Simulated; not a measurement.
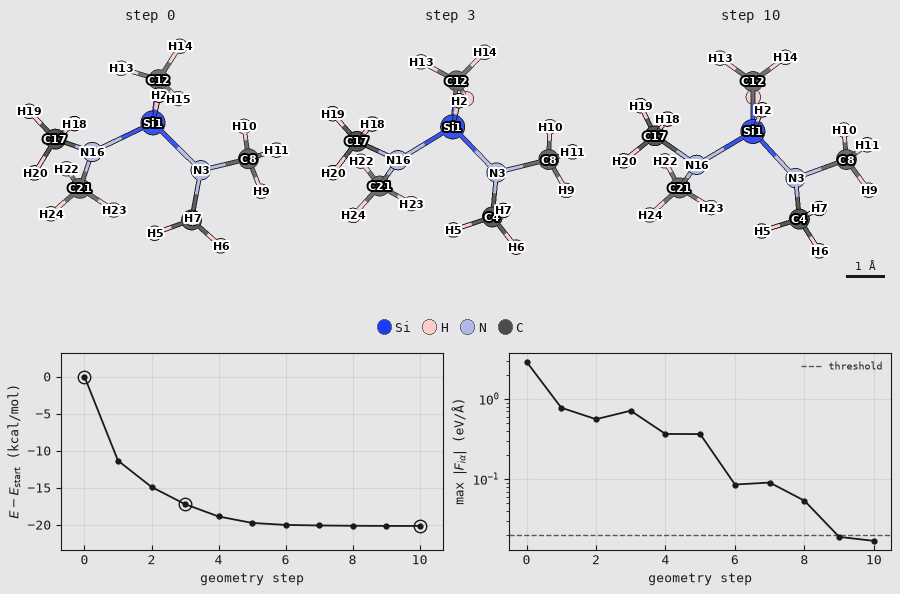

Frames of a relaxation of C5H16N2Si, marked on the history of the run. The picture is a ball-and-stick view, seen at a tilt.

The run prepares the start of a later molecular dynamics calculation, from a guessed geometry.

The calculation used an electronic-structure code, RKS r2SCAN-D4/STO-3G.

Input
```yaml
crystal:
  periodic: [false, false, false]
  atoms:
    - { symbol: Si, position_ang: [0.0, 0.0, 0.0] }
    - { symbol: H, position_ang: [0.0, 0.0, 1.46] }
    - { symbol: "N", position_ang: [1.7163, 0.0, -0.6061] }
    - { symbol: C, position_ang: [2.4072, -1.273, -0.8567] }
    - { symbol: H, position_ang: [1.7433, -1.947, -1.4373] }
    - { symbol: H, position_ang: [3.3364, -1.083, -1.4334] }
    - { symbol: H, position_ang: [2.6645, -1.7518, 0.1112] }
    - { symbol: C, position_ang: [2.4114, 1.273, -0.8449] }
    - { symbol: H, position_ang: [3.0382, 1.1875, -1.757] }
    - { symbol: H, position_ang: [1.6647, 2.0824, -0.9844] }
    - { symbol: H, position_ang: [3.0569, 1.5118, 0.0259] }
    - { symbol: C, position_ang: [-0.8808, 1.5259, -0.6227] }
    - { symbol: H, position_ang: [-1.9334, 1.2723, -0.8671] }
    - { symbol: H, position_ang: [-0.8624, 2.3106, 0.1622] }
    - { symbol: H, position_ang: [-0.3704, 1.9025, -1.5336] }
    - { symbol: "N", position_ang: [-0.8572, -1.4851, -0.6061] }
    - { symbol: C, position_ang: [-1.5991, -2.3398, 0.332] }
    - { symbol: H, position_ang: [-1.2218, -2.1735, 1.3626] }
    - { symbol: H, position_ang: [-2.6791, -2.0872, 0.2887] }
    - { symbol: H, position_ang: [-1.4574, -3.4051, 0.0541] }
    - { symbol: C, position_ang: [-0.8082, -1.8308, -2.034] }
    - { symbol: H, position_ang: [-1.6103, -1.2865, -2.5747] }
    - { symbol: H, position_ang: [0.1794, -1.5432, -2.4511] }
    - { symbol: H, position_ang: [-0.9565, -2.9241, -2.1559] }
basis:
  gaussian: { orbitals: STO-3G }
hamiltonian:
  xc: r2scan
  dispersion: d4
relax:
  f_tol: 0.02
  max_steps: 40
```

Run as
```bash
dft run input.yaml --threads 1 --pin off --max-ram 2048MiB --backend cpu --events-out ev --progress --plain --runs-dir out
```

Question: What happens along the run?

Answer: The energy falls by 20.2 kcal/mol in 10 geometry steps. Largest force component: 2.9 eV/Å at the start, 0.017 eV/Å at the end. The atom that moves furthest after the best rigid fit is H7 (0.78 Å). Largest moves by element: H 0.78 Å, N 0.45 Å, Si 0.23 Å, C 0.23 Å. Some distances before and after: Si1–N16 1.819 → 1.777 Å, N16–C17 1.470 → 1.496 Å, C12–H15 1.110 → 1.095 Å, C12–H13 1.110 → 1.096 Å. Among the angles between lasting bonds that change: C4–N3–C8 120.0° → 109.3°, C17–N16–C21 120.0° → 109.6°, Si1–N3–C4 120.0° → 112.1°. Among other motions, groups turn about Si1–C12 by about 25°. From step 0 to 3: H5 moves most (0.39 Å), energy −17.2 kcal/mol. From step 3 to 10: H20 moves most (0.49 Å), energy −2.94 kcal/mol.

| step | E − E(0), kcal/mol | largest force component, eV/Å |
| --- | --- | --- |
| 0 | 0.00 | 2.9109 |
| 1 | -11.34 | 0.7767 |
| 2 | -14.89 | 0.5586 |
| 3 | -17.21 | 0.7127 |
| 4 | -18.87 | 0.3656 |
| 5 | -19.74 | 0.3641 |
| 6 | -20.01 | 0.0856 |
| 7 | -20.09 | 0.0905 |
| 8 | -20.13 | 0.0538 |
| 9 | -20.15 | 0.0190 |
| 10 | -20.15 | 0.0170 |

Limits of the set-up: STO-3G is a minimal basis, so the numbers are rough.

Timing: the r2SCAN-D4/STO-3G relaxation behind this (24 atoms in its input) needed 4.5 min on one thread of Intel Xeon at 2.5 GHz (Skylake/Cascade Lake), with a peak memory of 0.2 GiB. The host was shared, so the time is rough. The program was a development build.
